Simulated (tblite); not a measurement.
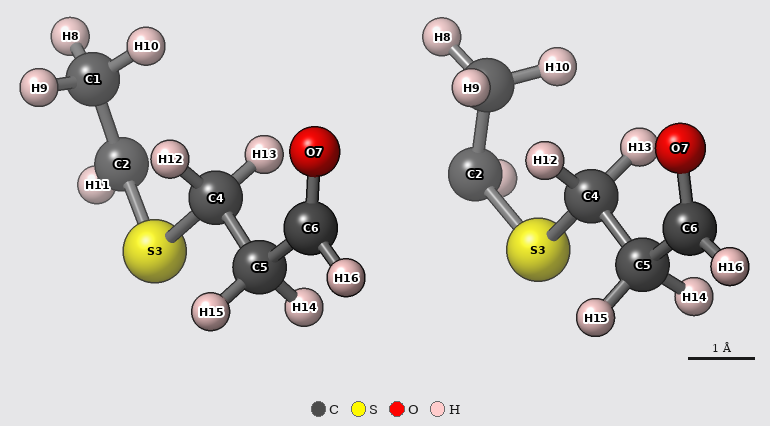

Two geometries of C$_{5}$H$_{9}$OS (multiplicity 2), drawn at one scale. One is the start of a relaxation, the other its converged end. Style: ball-and-stick. Shown from a free direction.

The calculation used GFN2-xTB geometry optimisation, gas phase (tblite 0.8.0). 

Which geometry has the lower energy?

The left one is the relaxed one. The energy falls by 76.8 kJ/mol in 102 geometry steps. The atom that moves furthest after the best rigid fit is H9 (0.83 Å). Largest moves by element: H 0.83 Å, C 0.50 Å, O 0.32 Å, S 0.03 Å. Near-neighbour distances that change, for instance: C2–S3 1.793 → 1.714 Å, C6–O7 1.243 → 1.198 Å, C5–H14 1.129 → 1.093 Å, S3–C4 1.805 → 1.837 Å. Among the angles between lasting bonds that change: C1–C2–S3 106.4° → 123.2°, C5–C6–H16 124.6° → 113.1°, C5–C6–O7 114.8° → 125.6°.

Timing: the GFN2-xTB geometry optimisation behind this (16 atoms in its input) took 0.63 s (wall time) on one thread of Arm Neoverse V1, with a peak memory of 0.17 GiB. The host was shared with other jobs, which can slow a run.
